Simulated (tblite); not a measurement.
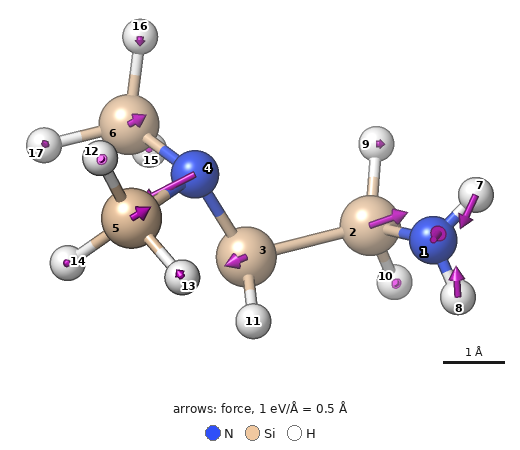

Starting geometry of Si₄N₂H₁₁ (multiplicity 2) with the computed forces as purple arrows. A ball-and-stick model, seen from a free direction.

Method: GFN2-xTB geometry optimisation, gas phase in tblite 0.8.0. 

Is this structure relaxed? If not, where do the atoms go?

Answer. It isn't relaxed: the largest force vector, on N4, is 2.08 eV/Å. The final displacements have little in common with the starting forces (cosine between the two patterns 0.18). The atom that moves furthest after the best rigid fit is H10 (2.63 Å). By element the largest moves are H 2.63 Å, N 1.04 Å, Si 0.95 Å. Near-neighbour distances that change, for instance: Si2–Si3 2.210 → 2.285 Å, N4–Si5 1.799 → 1.736 Å, N1–Si2 1.788 → 1.729 Å, N4–Si6 1.792 → 1.738 Å. Bond angles that change, for instance: Si3–N4–Si5 105.7° → 123.8°, Si2–Si3–H11 106.6° → 119.9°, Si3–Si2–H9 112.8° → 125.1°. Among other motions, groups turn about Si2–Si3 by about 105°, N1–Si2 by about 40°. After 189 geometry steps the energy has fallen by 109.2 kJ/mol.

Timing: the GFN2-xTB geometry optimisation behind this (17 atoms in its input) took 1.8 s on one thread of Arm Neoverse V1, with a peak memory of 0.18 GiB. The host was shared, so the time is rough.
